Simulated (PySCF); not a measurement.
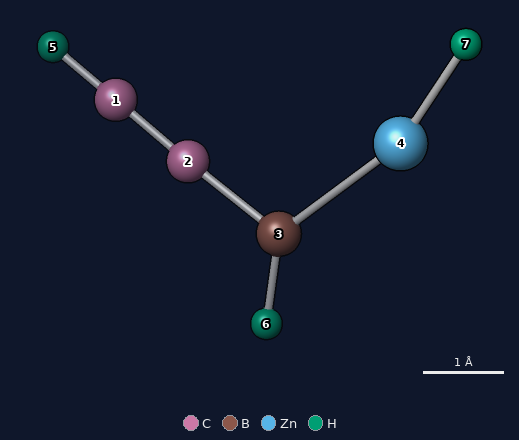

Fig. 1: The input geometry (ball-and-stick view, seen at a tilt; atoms are numbered from 1 in the order of the input). Sticks mark near contacts.

**Single-point calculation of C2H3BZn (charge +1)**

- system: C2H3BZn, charge +1, multiplicity 2
- method: CAM-B3LYP/6-31G*, UKS (PySCF 2.14.0)

The geometry is that of the parent species in another charge or spin state. The geometry comes from this level: GFN2-xTB.

**The input (run.py)**
```python
from pyscf import gto, dft

mol = gto.M(
    atom='''
C     -1.899530     0.029420    -0.244170
C     -0.828060    -0.107930     0.306380
B      0.512540    -0.256490     0.937200
Zn     1.928520     0.181780    -0.483430
H     -2.832730     0.142050    -0.717440
H      0.532090    -0.577770     2.062170
H      2.587170     0.588930    -1.860710
''',
    verbose=3,
    charge=1,
    max_memory=1860,
    basis='6-31g*',
    spin=1,
)

mf = dft.UKS(mol, xc='cam-b3lyp')
mf.grids.level = 4
mf.conv_tol = 1e-10
mf.kernel()
if not mf.converged:
    mf = mf.newton().run(mf.mo_coeff, mf.mo_occ)

e_final = mf.e_tot
print('E = %.10f Eh' % e_final)
```

Hardware: 1 thread of Arm Neoverse V2, 24 GiB of memory available, shared host.

Launched with:
```bash
OMP_NUM_THREADS=1 python run.py
```

**Log**
```
WARN: HOMO -0.247465562745592 >= LUMO -0.247465562745591

converged SCF energy = -1881.5251888529  <S^2> = 0.77558127  2S+1 = 2.0254197
E = -1881.5251888529 Eh
```

**Key numbers**

| quantity | value |
| --- | --- |
| outcome | converged |
| total energy | −1881.525189 hartree |
| basis functions | 82 |
| ⟨S²⟩ | 0.776 |
| wall time | 43 s |
| peak memory | 0.42 GiB |

Also noted for this run: dipole of an ion depends on the origin.
